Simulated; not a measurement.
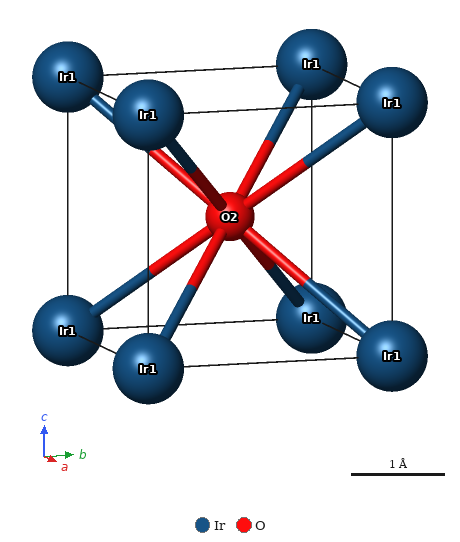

**Figure 1.** The input geometry (ball-and-stick view of the cell of the calculation, seen slightly off an axis; atoms are numbered from 1 in the order of the input). An atom can appear more than once, as a periodic image. Near neighbours in the periodic cell (some may lie outside the picture): Ir has 8 O at 2.40 Å; O has 8 Ir at 2.40 Å.

# Run report: IrO, single-point calculation

IrO (Pm-3m, 2 atoms in the cell), computed with DFT r2SCAN, scalar-relativistic, plane waves, PAW, spin-polarised.

The structure was built on a prototype by a generator; it need not be a known phase. It belongs to a series of runs on one base structure; here: large parallel starting moments. Figures and captions count atoms from 1; the log counts them from 0 in places.

## Output
```
Engine: dft, x86_64-unknown-linux-gnu
Pseudopotentials: kind: paw
Pseudopotential: Ir, paw, valence charge 17, recommended cutoff 500 eV (meta_gga), Ir.paw
Pseudopotential: O, paw, valence charge 6, recommended cutoff 500 eV (meta_gga), O.paw
Functional definition: r2SCAN
  parameter k0 = 0.174
  parameter k1 = 0.065
  parameter a1 = 4.9479
  exchange = r2scan_x(k0 = k0, k1 = k1, a1 = a1)
  correlation = r2scan_c
Crystal: 2 atoms, lattice volume = 21.313 Å³
Basis set: ecut = 500 eV, 515 PW (Γ), exchange–correlation on 96×96×96 points (64 copies of the dense FFT grid, shifted against one another)
Bands: 17, of which v1, the nominal top of the filled ones, is band 12 counted from 1 (11 counted from 0)
Symmetry: 48 space group operations
Space group: Pm-3m (ITA 221), of the structure as read, at distance tolerance 2.8e-5 Å
Magnetic group: BNS 221.92 (UNI 1594), of the structure as read, at distance tolerance 2.8e-5 Å
k-points: 165 of 4096
Non-local potential: Ir, projectors of the file, l = 0: 3, l = 1: 2, l = 2: 2, l = 3: 1
Non-local potential: O, projectors of the file, l = 0: 2, l = 1: 2, l = 2: 1
PAW form: soft (Blöchl's): semilocal exchange-correlation on the pseudo side does not see the compensation charge
PAW frozen core: Ir, regenerated for the run's functional (the file was generated under x = pbe(κ = 0.804, μ = 0.2195149727645171), c = pbe(β = 0.06672455060314922))
PAW frozen core: O, regenerated for the run's functional (the file was generated under x = pbe(κ = 0.804, μ = 0.2195149727645171), c = pbe(β = 0.06672455060314922))
PAW one-centre angular grid: Ir, 590 points (default); XC on 160 Gauss nodes
PAW one-centre angular grid: O, 302 points (default); XC on 160 Gauss nodes
Initial density: superposition of atomic densities (chi_scale 0.1, normalization cell, long waves kept (reshape's long-wave potential 0.00 eV rms))
Starting moments: Σ|m| = 2.5 μB on 1 of 2 sites
Initial wavefunctions: pseudopotential atomic-orbital guess
Functional: x = r2scan, c = r2scan; τ floored in thin density (d = 2e-4 eV/Å³)
SCF iter   1: F=-12506.407607 eV  HF=-12513.143664 eV  |F-HF|=6.74e0  |Δ(HF+E_count)|=         —  Δρ=1.25e-1 (↑7.03e-2 ↓1.25e-1)  dr2=7.79e0  dr2_τ=2.25e-1  dr2_m=4.93e-1  M=1.158 μB ∫|m|=1.159 μB  β_m=0.30  ethr=3.10e-3  ⟨swp⟩=4.7  Hψ=27202  notcnv=0
preconditioner: auto → none  [metal: Δε(μ)=0.007 eV  Ē_g=15.101 eV  σ=0.100 eV  W_gap=0.04  n_scr=6 (ndim 8)  ℏωp=31.2 eV  f_vac=0.000  D(μ)=1.35/eV (n_scr^D=18)  sad-step TF]
SCF iter   2: F=-12512.147901 eV  HF=-12511.974945 eV  |F-HF|=1.73e-1  |Δ(HF+E_count)|=    1.17e0  Δρ=4.48e-2 (↑2.38e-2 ↓4.48e-2)  dr2=2.89e-1  dr2_τ=7.66e-2  dr2_m=1.86e-1  M=1.695 μB ∫|m|=1.695 μB  β_m=0.98  ethr=3.10e-3  ⟨swp⟩=3.1  Hψ=13556  notcnv=0  defer=273
Mixer restart at iter 2: flushing history
spin-set hold released at iteration 2 (the charge has settled, or the pull on large starting moments outlasts its swing): the magnetisation degrees of freedom join the quasi-Newton model from the next iteration; the mixer history was flushed
SCF iter   3: F=-12512.391568 eV  HF=-12512.331909 eV  |F-HF|=5.97e-2  |Δ(HF+E_count)|=   3.57e-1  Δρ=2.09e-2 (↑2.09e-2 ↓1.74e-2)  dr2=6.61e-2  dr2_τ=1.30e-2  dr2_m=4.73e-2  M=1.395 μB ∫|m|=1.402 μB  β_m=1.20  ethr=1.26e-3  ⟨swp⟩=2.6  Hψ=12329  notcnv=0  defer=274  κ⁻¹=1.0e0(r=1)
SCF iter   4: F=-12512.438926 eV  HF=-12512.388227 eV  |F-HF|=5.07e-2  |Δ(HF+E_count)|=   5.63e-2  Δρ=1.24e-2 (↑7.16e-3 ↓1.24e-2)  dr2=2.31e-2  dr2_τ=5.05e-3  dr2_m=1.24e-2  M=1.173 μB ∫|m|=1.186 μB  β_m=1.20  ethr=2.88e-4  ⟨swp⟩=2.4  Hψ=11018  notcnv=0  defer=248  κ⁻¹=1.7e-1(r=2)
SCF iter   5: F=-12512.462133 eV  HF=-12512.420915 eV  |F-HF|=4.12e-2  |Δ(HF+E_count)|=   3.27e-2  Δρ=5.72e-3 (↑4.72e-3 ↓5.72e-3)  dr2=3.76e-3  dr2_τ=8.36e-4  dr2_m=2.94e-3  M=1.014 μB ∫|m|=1.027 μB  β_m=1.20  ethr=1.01e-4  ⟨swp⟩=1.8  Hψ=10149  notcnv=0  defer=213  κ⁻¹=1.9e-2(r=3)
SCF iter   6: F=-12512.469826 eV  HF=-12512.451470 eV  |F-HF|=1.84e-2  |Δ(HF+E_count)|=   3.06e-2  Δρ=3.49e-3 (↑3.15e-3 ↓3.49e-3)  dr2=1.14e-3  dr2_τ=2.97e-4  dr2_m=1.39e-3  M=0.861 μB ∫|m|=0.873 μB  β_m=1.20  ethr=1.64e-5  ⟨swp⟩=2.0  Hψ=11045  notcnv=0  defer=213  κ⁻¹=1.6e-3(r=4)
SCF iter   7: F=-12512.477375 eV  HF=-12512.471840 eV  |F-HF|=5.54e-3  |Δ(HF+E_count)|=   2.04e-2  Δρ=2.68e-3 (↑2.39e-3 ↓2.68e-3)  dr2=4.16e-4  dr2_τ=2.12e-4  dr2_m=9.95e-4  M=0.655 μB ∫|m|=0.666 μB  β_m=1.20  ethr=4.97e-6  ⟨swp⟩=2.0  Hψ=10813  notcnv=0  defer=213  κ⁻¹=2.0e-4(r=5)
SCF iter   8: F=-12512.478185 eV  HF=-12512.473015 eV  |F-HF|=5.17e-3  |Δ(HF+E_count)|=   1.18e-3  Δρ=2.64e-3 (↑2.38e-3 ↓2.64e-3)  dr2=4.01e-4  dr2_τ=2.09e-4  dr2_m=9.79e-4  M=0.631 μB ∫|m|=0.642 μB  β_m=1.20  ethr=1.81e-6  ⟨swp⟩=1.3  Hψ=7644  notcnv=0  defer=211  κ⁻¹=1.5e-6(r=6)
SCF iter   9: F=-12512.483930 eV  HF=-12512.480121 eV  |F-HF|=3.81e-3  |Δ(HF+E_count)|=   7.11e-3  Δρ=1.91e-3 (↑1.76e-3 ↓1.91e-3)  dr2=1.91e-4  dr2_τ=1.20e-4  dr2_m=5.36e-4  M=0.442 μB ∫|m|=0.451 μB  β_m=1.20  ethr=1.74e-6  ⟨swp⟩=2.1  Hψ=10620  notcnv=0  defer=211  κ⁻¹=1.0e-6(r=7)
SCF iter  10: F=-12512.489226 eV  HF=-12512.487920 eV  |F-HF|=1.31e-3  |Δ(HF+E_count)|=   7.80e-3  Δρ=8.45e-4 (↑8.45e-4 ↓6.64e-4)  dr2=3.10e-4  dr2_τ=1.33e-5  dr2_m=4.08e-5  M=0.120 μB ∫|m|=0.124 μB  β_m=1.20  ethr=8.30e-7  ⟨swp⟩=3.3  Hψ=14012  notcnv=0  defer=211  κ⁻¹=6.4e-7(r=8)
SCF iter  11: F=-12512.489530 eV  HF=-12512.488558 eV  |F-HF|=9.72e-4  |Δ(HF+E_count)|=   6.39e-4  Δρ=4.93e-4 (↑4.93e-4 ↓4.09e-4)  dr2=9.69e-6  dr2_τ=5.86e-6  dr2_m=3.79e-5  M=0.123 μB ∫|m|=0.127 μB  β_m=1.20  ethr=8.30e-7  ⟨swp⟩=2.1  Hψ=11922  notcnv=0  defer=178  κ⁻¹=2.8e-6(r=8)
SCF iter  12: F=-12512.489832 eV  HF=-12512.489303 eV  |F-HF|=5.28e-4  |Δ(HF+E_count)|=   7.45e-4  Δρ=2.98e-4 (↑2.98e-4 ↓2.82e-4)  dr2=3.09e-6  dr2_τ=2.54e-6  dr2_m=1.49e-5  M=0.087 μB ∫|m|=0.089 μB  β_m=1.20  ethr=4.21e-8  ⟨swp⟩=2.3  Hψ=9542  notcnv=0  defer=177  κ⁻¹=1.4e-5(r=8)
SCF iter  13: F=-12512.490052 eV  HF=-12512.489928 eV  |F-HF|=1.24e-4  |Δ(HF+E_count)|=   6.24e-4  Δρ=3.31e-4 (↑2.72e-4 ↓3.31e-4)  dr2=5.49e-5  dr2_τ=1.35e-6  dr2_m=2.16e-6  M=0.031 μB ∫|m|=0.032 μB  β_m=1.20  ethr=1.34e-8  ⟨swp⟩=3.6  Hψ=12495  notcnv=0  defer=177  κ⁻¹=4.3e-5(r=8)
SCF iter  14: F=-12512.490053 eV  HF=-12512.489980 eV  |F-HF|=7.32e-5  |Δ(HF+E_count)|=   5.27e-5  Δρ=2.42e-4 (↑2.42e-4 ↓2.10e-4)  dr2=1.38e-5  dr2_τ=1.60e-6  dr2_m=7.09e-6  M=0.045 μB ∫|m|=0.046 μB  β_m=1.20  ethr=1.34e-8  ⟨swp⟩=2.5  Hψ=9952  notcnv=0  defer=176  κ⁻¹=7.7e-5(r=8)
SCF iter  15: F=-12512.490081 eV  HF=-12512.490133 eV  |F-HF|=5.22e-5  |Δ(HF+E_count)|=   1.52e-4  Δρ=3.58e-4 (↑3.38e-4 ↓3.58e-4)  dr2=7.52e-5  dr2_τ=2.16e-6  dr2_m=4.22e-6  M=-0.014 μB ∫|m|=0.014 μB  β_m=1.20  ethr=1.34e-8  ⟨swp⟩=3.5  Hψ=13068  notcnv=0  defer=178  κ⁻¹=5.7e-5(r=8)
SCF iter  16: F=-12512.490138 eV  HF=-12512.490136 eV  |F-HF|=2.50e-6  |Δ(HF+E_count)|=   2.80e-6  Δρ=6.02e-5 (↑6.02e-5 ↓5.39e-5)  dr2=1.41e-6  dr2_τ=6.75e-8  dr2_m=2.80e-7  M=-0.009 μB ∫|m|=0.009 μB  β_m=1.20  ethr=1.34e-8  ⟨swp⟩=2.0  Hψ=9412  notcnv=0  defer=176  κ⁻¹=1.4e-5(r=8)
SCF iter  17: F=-12512.490142 eV  HF=-12512.490142 eV  |F-HF|=1.82e-7  |Δ(HF+E_count)|=   6.15e-6  Δρ=1.08e-5 (↑9.88e-6 ↓1.08e-5)  dr2=7.30e-8  dr2_τ=1.80e-9  dr2_m=3.89e-10  M=-0.001 μB ∫|m|=0.001 μB  β_m=1.20  ethr=4.35e-10  ⟨swp⟩=6.1  Hψ=26348  notcnv=0  κ⁻¹=4.1e-7(r=8)
iter 18 did not close the SCF: its close was put off for a magnetic moment that had not settled (scf_convergence_deferred on its scf_iter line)
SCF iter  18: F=-12512.490142 eV  HF=-12512.490142 eV  |F-HF|=6.50e-8  |Δ(HF+E_count)|=   1.84e-7  Δρ=2.61e-6 (↑2.61e-6 ↓1.91e-6)  dr2=1.08e-9  dr2_τ=9.14e-11  dr2_m=3.28e-10  M=-0.001 μB ∫|m|=0.001 μB  β_m=1.20  ethr=3.17e-10  ⟨swp⟩=3.7  Hψ=17253  notcnv=0  κ⁻¹=2.4e-7(r=8)
iter 19 did not close the SCF: its close was put off for a magnetic moment that had not settled (scf_convergence_deferred on its scf_iter line)
SCF iter  19: F=-12512.490142 eV  HF=-12512.490142 eV  |F-HF|=9.18e-9  |Δ(HF+E_count)|=   7.07e-8  Δρ=1.16e-6 (↑1.16e-6 ↓7.59e-7)  dr2=1.77e-10  dr2_τ=1.70e-11  dr2_m=5.05e-11  M=-0.000 μB ∫|m|=0.000 μB  β_m=1.20  ethr=4.70e-12  ⟨swp⟩=1.0  Hψ=19414  notcnv=0  κ⁻¹=1.4e-7(r=8)
SCF iter  20: F=-12512.490142 eV  HF=-12512.490142 eV  |F-HF|=9.04e-10  |Δ(HF+E_count)|=   9.49e-9  Δρ=5.18e-7 (↑5.18e-7 ↓4.64e-7)  dr2=4.12e-11  dr2_τ=3.59e-12  dr2_m=1.57e-11  M=0.000 μB ∫|m|=0.000 μB  ethr=1.00e-12  ⟨swp⟩=1.0  Hψ=19687  notcnv=0
WARN: the starting moments were not kept: the SCF closed with an absolute magnetisation of 4.9e-5 μB, where they sum to 2.5 μB in size (1 site). That is at most 0.1 of that sum. Measured as dr2_m measures the in/out step, that magnetisation stands 1.0e-9 eV from none, at or under the dr2_threshold of 1.0e-7 eV: it is no larger than a step whose dr2_m would equal this threshold. The system may hold no moment; this SCF shows only that its start led to no more than that. To try another start: raise the starting moments (crystal.atoms[].spin, magnetization.per_species, magnetization.initial_magnetization, or on a non-collinear deck that types none of these the spinor_matrix: blocks that start its atoms; where the total moment is fixed, keep their sum and leave initial_magnetization as it is; typed ones take the place of any that the run laid by itself, positive ones on a crystal's lanthanoids without a Hubbard term where scf.initial_density.shell_occupations: [] is typed) or, if the notice of its spin-set hold's release reads "site moments contracting" or "site moments show no strong build", lengthen the hold (scf.mixing.spin_hold: { on: { confirm: 4 } }). Each may lead to a state that holds a moment. A second SCF, from the converged charge density, with the starting moments and any scf.initial_density.shell_occupations laid on it anew, would have followed, and was not run: the deck does not ask for one (magnetization.retry_lost_moments is false, the default). To let it run, set magnetization.retry_lost_moments: true and run the deck again, where that key's refused combinations let it; where memory then withholds it, that run's warning says so.
SCF 1 converged in 20 iterations: F = -12512.490142 eV  dr2 = 4.12e-11
  greatest PAW one-centre occupation: 1.003 electrons in one spin orbital (limit 2), on the Ir atom at site 0 (counted from 0), in its partial waves of l = 1
```

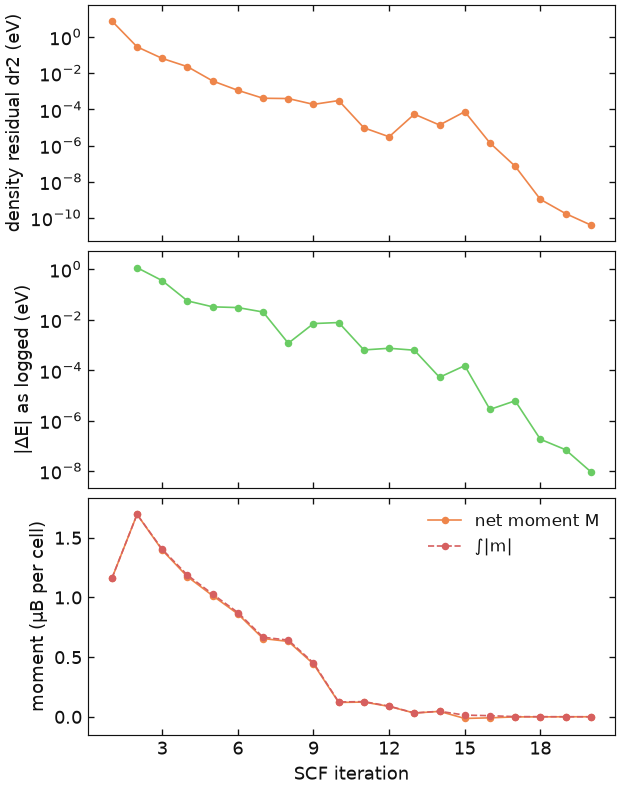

**Figure 2.** Convergence of the self-consistent field: density residual dr2, size of the energy change and magnetic moment against the SCF iteration. The residual falls unevenly and jumps up by a factor of two or more 2 times on the way down. The net moment goes from 1.2 to 0.0 μB per cell, with excursions between 0.0 and 1.7 on the way, and ∫|m| falls to zero.

```
this state was not tested for a lower state beside it, because the mixer in use, unlike msr1, does not test its closes by its own steps (another_mixer; see scf.mixing.algorithm and scf.lower_state_search)
SCF converged after 20 iterations
Magnetization: 0.0000 μB (11.5000 up, 11.5000 down)
Absolute magnetization: 0.0000 μB (∫|ρ↑−ρ↓|, with the PAW one-centre terms)
Spin contamination: 0.0000 ħ² per cell (⟨S²⟩ above its minimum at these occupations)
Per-site moments (μB) at R_I (Å): [(2.9106158649314865e-5, 0.990462675491856), (1.6537860310983068e-5, 0.990462675491856)]
Free energy (F): -12512.490142 eV
Harris-Foulkes:  -12512.490142 eV  (|F-HF|=9.04e-10)
Internal energy: -12512.478633 eV  (E = F + TS)
E sigma→0 (E₀):  -12512.484387 eV
Entropy (-TS):   -0.011509 eV (-5.755 meV/atom)
Fermi energy:    19.864625 eV
--- Per-component energies (eV) ---
  E_band       = -131.966751
  E_kinetic    = 799.599820
  E_local      = -1389.650889  (includes V_loc(G=0)·N_el)
  E_nonlocal   = 123.647209
  E_hartree    = 509.477076
  E_xc         = -326.794606
  E_vxc        = -435.751524  (∫ρ·V_xc dr)
  E_paw        = -9409.021885  (= ΣΔE_a)
  E_vpaw       = -275.740377  (= ΣTr[D̂ρ^β])
  E_aug_tail   = 0.000911  (compensation charges beyond the density's cutoff)
  E_vtau       = 26.974033  (kinetic-family band-sum trace: ∫τ·v_τ [+ j·A + Jᵃ·Aᵃ] dr)
  E_ewald      = -2819.387435
  E_core_change = -0.348834  (= ΣΔE_core)
  E_smearing   = -0.011509  (= −TS)
  E_closure    = 0.000000  (closes the sum)
  Σ components = -12512.490142   (vs F -12512.490142, Δ=0.00e0)
--- Forces (eV/Å), atoms counted from 1 ---
  atom   1  Ir    -0.00000000     0.00000000     0.00000000
  atom   2  O      0.00000000     0.00000000     0.00000000
  max |Σ_I F_I| component: 3.14e-29 eV/Å
--- Stress (GPa, compression-positive) ---
        4.074754       0.000000      -0.000000
        0.000000       4.074754       0.000000
       -0.000000       0.000000       4.074754
  P = ⅓ Tr σ = 4.0748 GPa (40.748 kbar)
--- Band table (eV; the first three rows and the last of 330) ---
  k-point 0 ↑: bands = ["-74.4904", "-30.6436", "-30.6436", "-30.6436", "-2.2077", "14.2192", "14.2192", "15.6197", "15.6197", "15.6197", "17.8051", "19.6211", "19.6211", "19.6211", "38.5904", "38.5904", "39.3246"]
  k-point 1 ↑: bands = ["-74.4897", "-30.6580", "-30.6424", "-30.6424", "-2.1700", "14.0809", "14.2409", "15.4811", "15.5485", "15.5485", "18.2223", "19.6303", "19.6763", "19.6763", "37.9385", "38.1658", "39.2610"]
  k-point 2 ↑: bands = ["-74.4877", "-30.6988", "-30.6391", "-30.6391", "-2.0609", "13.4981", "14.3031", "15.3550", "15.3550", "15.6301", "19.0751", "19.6568", "19.8263", "19.8263", "36.8225", "37.1947", "39.0362"]
  k-point 164 ↓: bands = ["-74.4350", "-30.9288", "-30.9288", "-30.9288", "-0.1693", "10.9854", "10.9854", "10.9854", "21.3795", "21.3795", "21.3795", "21.3995", "21.3995", "27.1817", "27.1817", "27.1817", "33.1732"]
--- Löwdin populations: 2 sites ---
  site symbol       q [e]    m [muB]
     0     Ir     16.2205     0.0000
     1      O      6.6733     0.0000
  spilling = 0.004621 (of n_electrons = 23.000000)
```

## File populations.tsv
```
# site	symbol	l	j	q_up	q_dn
# orbitals = lowdin
# n_electrons = 23.000000
# spilling = 0.004621
0	Ir	0_5S	-	0.996761	0.996761
0	Ir	0_6S	-	0.302236	0.302238
0	Ir	1_5P	-	2.997762	2.997762
0	Ir	2_5D	-	3.813493	3.813461
1	O	0_2S	-	0.976229	0.976229
1	O	1_2P	-	2.360406	2.360389
```

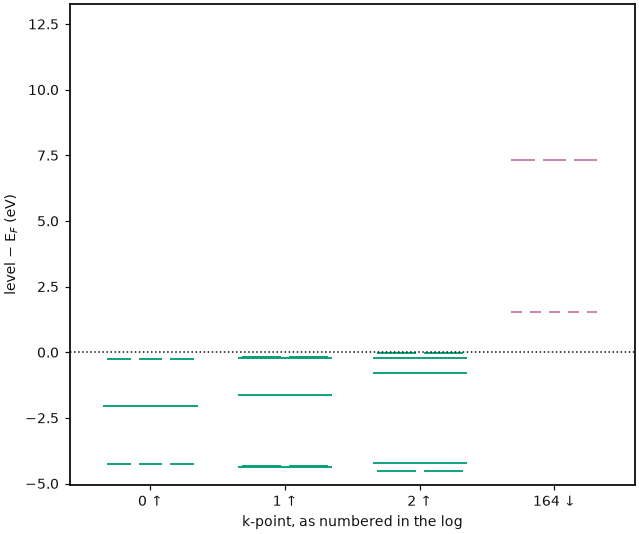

**Figure 3.** Kohn–Sham levels near the Fermi level (dotted) at the few k-points that the log prints; levels within 0.02 eV of each other stand side by side. The system is metallic on the full mesh.

This output came from the following input.

## The input
```yaml
crystal:
  lattice:
    - [2.7725764476, 0.0, 0.0]
    - [0.0, 2.7725764476, 0.0]
    - [0.0, 0.0, 2.7725764476]
  atoms:
    - { symbol: Ir, position: [0.0, 0.0, 0.0], spin: 2.5 }
    - { symbol: O, position: [0.5, 0.5, 0.5] }
basis:
  ecutwfc: 500
kpoints:
  mp_grid: { grid: [16, 16, 16] }
hamiltonian:
  xc: r2scan
scf:
  occupations: { method: gaussian, width: 0.1 }
  lower_state_search: "off"
output:
  forces: true
  stress: true
  eigenvalues: true
  populations: true
magnetization:
  spin_polarized: true
```

Command:
```bash
dft run input.yaml --threads 1 --pin off --max-ram 2560MiB --backend cpu --events-out ev --progress --plain --runs-dir out
```

## Results in brief

- outcome: converged
- space group (tolerance 0.01 Å): Pm-3m (221)
- electrons treated: 23
- free energy: −12512.4901 eV
- Fermi energy: 19.865 eV
- gap on the k-point mesh: none (metallic)
- net moment of the cell: 0.00 μB
- integrated absolute moment: 0.00 μB
- pressure: 4.07 GPa
- largest force (length of the vector): under 0.001 eV/Å
- hardware: 1 thread of Intel Xeon @ 2.90GHz (Ice Lake), 192 GiB of memory available, shared host
- wall time: 33 s
- peak memory: 0.47 GiB

## Remarks

The electronic state found may not be the lowest one. The program warns: some starting moments were not kept; the state was not tested for a lower one. Spin–orbit coupling is left out, which matters for Ir.
